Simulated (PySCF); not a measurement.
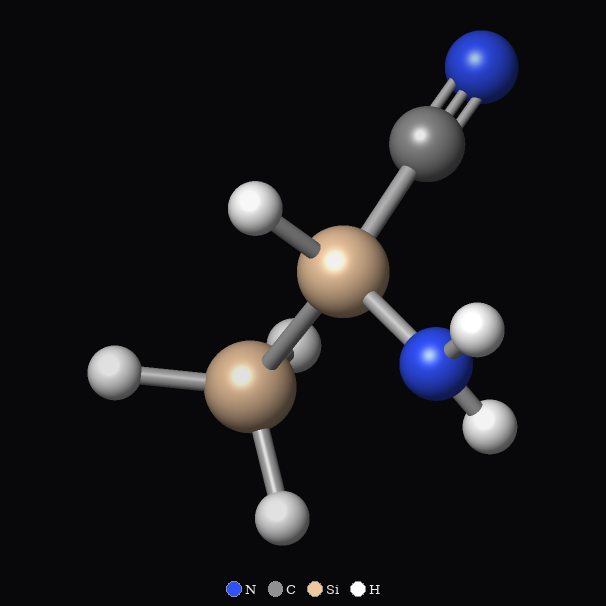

Computed geometry: PBE0-D3(BJ)/def2-SVP optimisation. No frequency run is at hand to confirm it as a minimum.

Give the structural formula.

SMILES: N#C[Si@H](N)[SiH3]

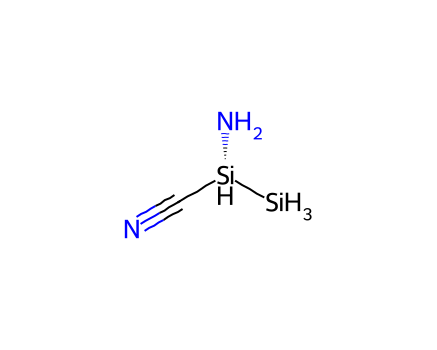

Cost: the PBE0-D3(BJ)/def2-SVP geometry optimisation behind this (11 atoms in its input) took 16 s (wall time) on one thread (processor not recorded).
